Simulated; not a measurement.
# F on the Ta(110) surface

F atoms on one face of a Ta(110) slab of four planes, one for every nine atoms of the outermost plane. The atoms were relaxed with PBE. Deeper planes are drawn paler.

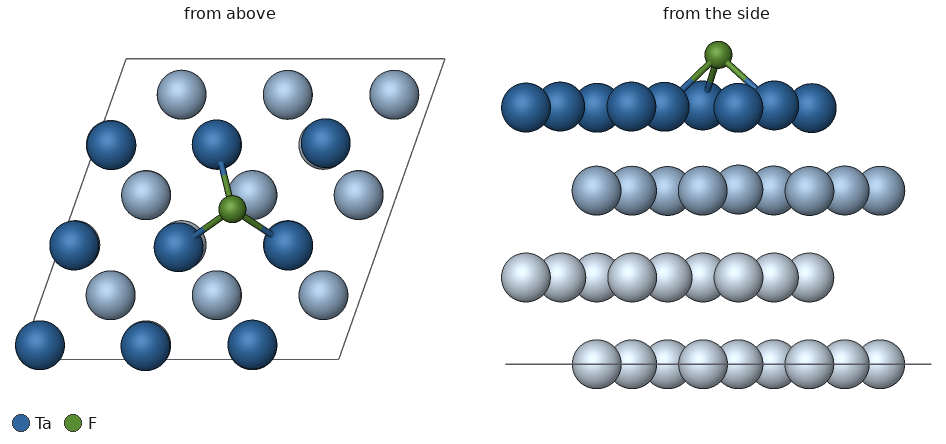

Each F sits in a hollow between three atoms, 1.40 Å above the outermost plane of Ta, with F–Ta distances of 2.26 Å. Whether another site would be lower in energy isn't told by this run.

The run (relaxation of atoms, PBE, Ta36F, 37 atoms, k-mesh 4×4×1, cutoff 420 eV) took 17 min on 4 threads of Arm Neoverse V1, shared host.
